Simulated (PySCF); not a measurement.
# C₇H₁₂: a tour of settings, part 2 of 2

PySCF 2.14.0. Atoms count from 0.

### 3 Nuclear shieldings: PBE/3-21G

The job: settings as JSON, then the geometry in Å.

```
{"job": {"kind": "nmr", "xc": "PBE", "basis": "3-21G", "pop": false}, "charge": 0, "multiplicity": 1}
C     -1.737600     2.105604     0.041269
C     -1.215153     0.920269     0.031066
C     -0.694547    -0.270317     0.028656
C     -1.533742    -1.495255    -0.215904
C      0.788067    -0.505101     0.243351
C      1.509577    -0.519404    -1.107077
C      1.400334     0.550934     1.159974
H     -1.811330     2.704519    -0.854191
H     -2.126249     2.550641     0.944977
H     -2.564237    -1.223155    -0.429660
H     -1.516436    -2.140111     0.663194
H     -1.137639    -2.062400    -1.057749
H      0.906690    -1.489493     0.710805
H      1.087297    -1.275203    -1.765586
H      1.413634     0.450533    -1.590279
H      2.567105    -0.735916    -0.970778
H      1.312058     1.536949     0.709972
H      0.888711     0.567171     2.119652
H      2.453656     0.338984     1.330844
```

With the program's defaults for keys left out, this is: GIAO PBE/3-21G NMR shielding, non-relativistic, gas phase.

The program printed:

```text
coarse grid: 15048 points
cycle   1  E = -271.9382917503  dE =  3.477e-01  |g| = 5.498e-01  |ddm| = 4.151e+00
cycle   2  E = -271.8781331519  dE =  6.016e-02  |g| = 7.213e-01  |ddm| = 1.586e+00
cycle   3  E = -272.0199109976  dE = -1.418e-01  |g| = 9.119e-02  |ddm| = 9.325e-01
cycle   4  E = -272.0217671513  dE = -1.856e-03  |g| = 4.685e-02  |ddm| = 1.641e-01
cycle   5  E = -272.0223715085  dE = -6.044e-04  |g| = 1.093e-02  |ddm| = 6.027e-02
cycle   6  E = -272.0224029145  dE = -3.141e-05  |g| = 1.621e-03  |ddm| = 1.702e-02
cycle   7  E = -272.0224036448  dE = -7.302e-07  |g| = 4.419e-04  |ddm| = 3.133e-03
final grid: 142920 points
cycle   8  E = -272.0380057131  dE = -3.903e-05  |g| = 1.151e-02  |ddm| = 3.779e-02
cycle   9  E = -272.0379795426  dE =  2.617e-05  |g| = 1.517e-02  |ddm| = 2.980e-02
cycle  10  E = -272.0380399181  dE = -6.038e-05  |g| = 1.423e-03  |ddm| = 1.788e-02
cycle  11  E = -272.0380404663  dE = -5.483e-07  |g| = 5.213e-04  |ddm| = 2.360e-03
cycle  12  E = -272.0380405351  dE = -6.879e-08  |g| = 1.326e-04  |ddm| = 7.076e-04
cycle  13  E = -272.0380405402  dE = -5.057e-09  |g| = 1.431e-05  |ddm| = 2.186e-04
cycle  14  E = -272.0380405402  dE = -2.808e-11  |g| = 1.148e-05  |ddm| = 2.949e-05
converged SCF energy = -272.0380405402

GIAO shielding tensors (ppm)
atom      isotropic    diamagn.    paramagn.     s11        s22        s33       span
  0 C      135.688     259.306    -123.618     65.497    154.164    187.404    121.907
  1 C       27.545     258.069    -230.524     -2.618     31.650     53.602     56.220
  2 C      110.376     248.982    -138.605     48.850    116.141    166.139    117.289
  3 C      184.438     246.186     -61.748    169.674    181.680    201.958     32.284
  4 C      171.582     236.717     -65.135    164.552    168.447    181.746     17.194
  5 C      181.818     246.240     -64.422    167.193    175.229    203.032     35.839
  6 C      182.766     246.461     -63.695    167.810    178.330    202.160     34.350
  7 H       28.345      30.781      -2.436     26.154     26.686     32.195      6.041
  8 H       28.263      30.441      -2.178     26.147     26.432     32.210      6.063
  9 H       31.254      30.256       0.998     26.588     29.585     37.587     10.999
 10 H       31.199      30.060       1.139     27.089     29.305     37.202     10.114
 11 H       30.989      30.017       0.972     26.229     30.454     36.284     10.056
 12 H       31.148      32.659      -1.511     27.551     30.059     35.835      8.284
 13 H       31.427      30.825       0.602     26.587     30.426     37.268     10.680
 14 H       32.012      30.212       1.800     28.559     30.540     36.936      8.377
 15 H       31.781      31.940      -0.159     27.462     29.310     38.570     11.109
 16 H       31.589      30.695       0.894     27.746     30.876     36.145      8.399
 17 H       31.659      30.900       0.759     27.477     29.404     38.096     10.618
 18 H       31.969      32.101      -0.132     27.502     29.797     38.608     11.107
```

Wall time 24 s (1 thread of Intel Xeon Platinum 8259CL at 2.50GHz, shared host).

The references, computed at this level on geometries of the same kind, shield at (ppm): 1H TMS 33.14, 13C TMS 205.6. Their shielding less the atom's gives the shift. The references are single molecules in the gas phase. Atoms listed in one row are averaged.

```csv
atoms,environment,σ (ppm),δ (ppm)
C1,central carbon of an allene,27.5,178.1
C2,terminal carbon of a cumulated C=C=C unit,110.4,95.3
C0,terminal carbon of a cumulated C=C=C unit,135.7,69.9
C4,allylic sp3 CH,171.6,34.0
"C5, C6",methyl carbon,182.3,23.3
C3,allylic methyl carbon,184.4,21.2
"H7, H8",hydrogen on a terminal carbon of a cumulated C=C=C unit,28.30,4.83
"H9, H10, H11",hydrogen on an allylic methyl carbon,31.15,1.99
H12,hydrogen on an allylic sp3 CH,31.15,1.99
"H13, H14, H15, H16, H17, H18",hydrogen on a methyl carbon,31.74,1.40
```

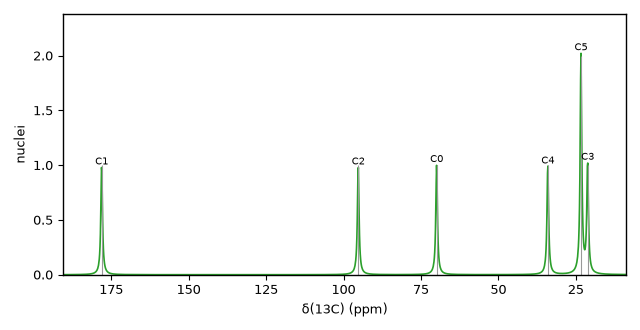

13C lines at the computed shifts, without couplings. Lines are broadened to a width of 0.63 ppm (Lorentzian).

The fields below are evaluated on a grid from the run's orbitals.

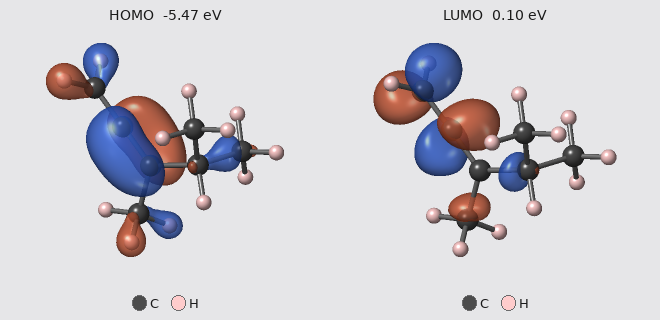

Frontier orbitals at PBE/3-21G; each surface holds 70 % of the orbital's density, blue and red mark the sign.

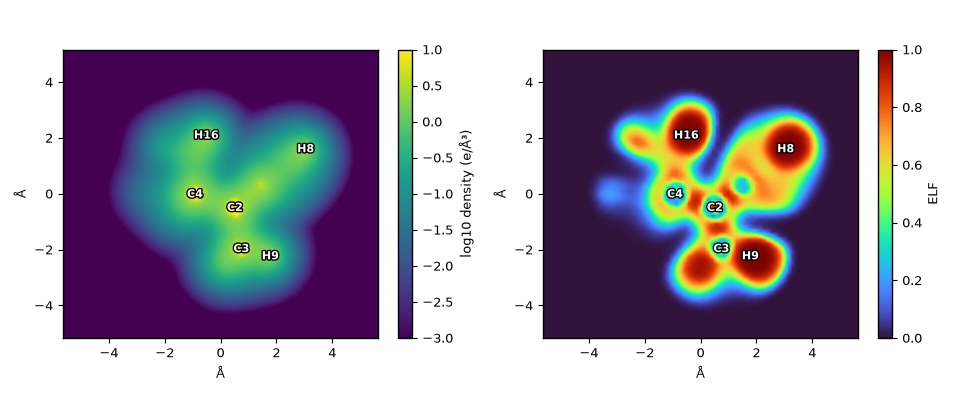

Density (left) and ELF (right) in a plane through or near 6 of the atoms.

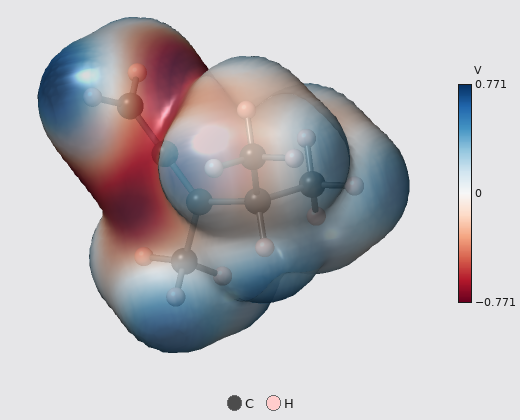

Electrostatic potential on the surface of density 0.002 e/bohr³; red is low, blue high. It runs from -0.77 V near C0 to 0.69 V near H8.

### 4 Shielding tensors: PBE/ANO-RCC-VDZP in chloroform

Settings changed since step 3:

```diff
@@ -1,2 +1,2 @@
-{"job": {"kind": "nmr", "xc": "PBE", "basis": "3-21G", "pop": false}, "charge": 0, "multiplicity": 1}
+{"job": {"kind": "nmr", "xc": "PBE", "basis": "ANO-RCC-VDZP", "solvent": "chloroform", "pop": false, "scf": {"guess": "atom"}}, "charge": 0, "multiplicity": 1}
 C     -1.737600     2.105604     0.041269
```

Level: GIAO PBE/ANO-RCC-VDZP NMR shielding, non-relativistic, IEF-PCM chloroform.

The program printed:

```text
final grid: 142920 points
cycle   1  E = -272.9019334557  dE =  1.737e+00  |g| = 1.584e+00  |ddm| = 6.170e+00
cycle   2  E = -271.9865752889  dE =  9.154e-01  |g| = 2.303e+00  |ddm| = 5.777e+00
cycle   3  E = -273.5505111919  dE = -1.564e+00  |g| = 4.410e-01  |ddm| = 4.857e+00
cycle   4  E = -273.5889327327  dE = -3.842e-02  |g| = 2.529e-01  |ddm| = 7.668e-01
cycle   5  E = -273.6053056752  dE = -1.637e-02  |g| = 6.404e-02  |ddm| = 2.926e-01
cycle   6  E = -273.6062699273  dE = -9.643e-04  |g| = 1.659e-02  |ddm| = 7.744e-02
cycle   7  E = -273.6063330058  dE = -6.308e-05  |g| = 5.456e-03  |ddm| = 2.057e-02
cycle   8  E = -273.6063385278  dE = -5.522e-06  |g| = 3.129e-03  |ddm| = 8.765e-03
cycle   9  E = -273.6063411181  dE = -2.590e-06  |g| = 4.006e-04  |ddm| = 3.424e-03
cycle  10  E = -273.6063411567  dE = -3.857e-08  |g| = 1.314e-04  |ddm| = 5.209e-04
cycle  11  E = -273.6063411608  dE = -4.133e-09  |g| = 4.252e-05  |ddm| = 1.774e-04
cycle  12  E = -273.6063411614  dE = -5.418e-10  |g| = 3.308e-06  |ddm| = 5.213e-05
converged SCF energy = -273.6063411614

GIAO shielding tensors (ppm)
atom      isotropic    diamagn.    paramagn.     s11        s22        s33       span
  0 C      116.663     257.056    -140.394     38.487    135.033    176.469    137.982
  1 C      -14.113     251.221    -265.334    -50.858     -3.809     12.328     63.186
  2 C       78.945     259.117    -180.172      4.559     82.283    149.995    145.436
  3 C      166.148     241.568     -75.420    146.777    166.765    184.902     38.124
  4 C      149.699     244.829     -95.130    141.413    149.115    158.569     17.156
  5 C      162.672     240.521     -77.849    144.834    155.635    187.547     42.714
  6 C      163.601     240.695     -77.094    146.498    159.290    185.015     38.517
  7 H       26.514      33.391      -6.877     24.095     24.857     30.589      6.494
  8 H       26.432      32.687      -6.255     23.886     24.850     30.559      6.673
  9 H       29.890      29.203       0.688     25.750     28.534     35.387      9.637
 10 H       29.881      29.903      -0.022     26.009     27.953     35.682      9.673
 11 H       29.609      30.571      -0.962     25.102     29.129     34.598      9.496
 12 H       29.618      32.748      -3.130     26.364     28.537     33.953      7.589
 13 H       30.108      31.023      -0.915     25.474     29.184     35.667     10.193
 14 H       31.152      32.140      -0.988     28.085     29.660     35.711      7.627
 15 H       30.478      29.538       0.939     26.428     28.085     36.920     10.492
 16 H       30.627      32.401      -1.774     27.251     29.958     34.673      7.421
 17 H       30.557      31.185      -0.628     26.815     28.173     36.684      9.869
 18 H       30.650      29.707       0.943     26.527     28.571     36.851     10.324
```

Run time: 67 s. Hardware: 1 thread of Intel Xeon Platinum 8259CL at 2.50GHz, shared host; peak memory 0.82 GiB.

Key values: σ C1 -14.1, C2 78.9, C0 116.7, C4 149.7, H7 26.47, H12 29.62 ppm (means over like atoms).

### 5 NMR shieldings: BHandHLYP/pcSseg-0

Settings changed since step 4:

```diff
@@ -1,2 +1,2 @@
-{"job": {"kind": "nmr", "xc": "PBE", "basis": "ANO-RCC-VDZP", "solvent": "chloroform", "pop": false, "scf": {"guess": "atom"}}, "charge": 0, "multiplicity": 1}
+{"job": {"kind": "nmr", "xc": "BHandHLYP", "basis": "pcSseg-0", "pop": false, "scf": {"max_cycle": 76}}, "charge": 0, "multiplicity": 2}
 C     -1.737600     2.105604     0.041269
```

Method: BHandHLYP/pcSseg-0.

The program printed:

```text
RuntimeError: Electron number 54 and spin 1 are not consistent
Note mol.spin = 2S = Nalpha - Nbeta, not 2S+1
```

Wall time 0.02 s (1 thread of Intel Xeon Platinum 8259CL at 2.50GHz, shared host).

Why it failed: Charge and multiplicity don't fit the number of electrons: an even count needs an odd multiplicity, and the reverse. Cure: mend the charge or the multiplicity.

### 6 Run by run: NMR shifts

Isotropic shieldings (ppm) of some atoms, chosen among heavy atoms and hydrogens apart, means over like atoms, with basis size and wall time:

```csv
run,C1,C2,C0,C4,C5,H7,H12,functions,time
PBE/3-21G,27.5,110.4,135.7,171.6,182.3,28.30,31.15,87,24 s
PBE/ANO-RCC-VDZP in chloroform,-14.1,78.9,116.7,149.7,163.1,26.47,29.62,158,67 s
```

### 7 Summary of results

This closing draws on all 2 parts.

```
                                                           quantity                                            value
                    largest coupling of the table (HCTH407/IGLO-II)                          1J(C,H) C0–H7, 141.4 Hz
13C shifts against TMS (PBE/3-21G, means over atoms taken as alike)          178.1, 95.3, 69.9, 34.0, 23.3, 21.2 ppm
 1H shifts against TMS (PBE/3-21G, means over atoms taken as alike)                       4.83, 1.99, 1.99, 1.40 ppm
                              surface potential, least and greatest                               -0.77 V and 0.69 V
                                       range of the shielding of C1                                -14.1 to 27.5 ppm
                                      property runs in this session  4, of which 1 failed and 0 gave unsound results
```

**Reading.** Single values in the summary come from the first run of each kind that ended normally (HCTH407/IGLO-II; PBE/3-21G), which need not be the best level. In the run at HCTH407/IGLO-II, the largest coupling of the table is C0–H7 (mean over like pairs), 141.4 Hz, of which the Fermi-contact term gives 140.2 Hz. Couplings across rotatable bonds belong to this one conformer; where others are populated, the observed values are averages. In ppm, C1 moves most: its shielding spreads over 41.7 ppm, from -14.1 (PBE/ANO-RCC-VDZP in chloroform) to 27.5 (PBE/3-21G).
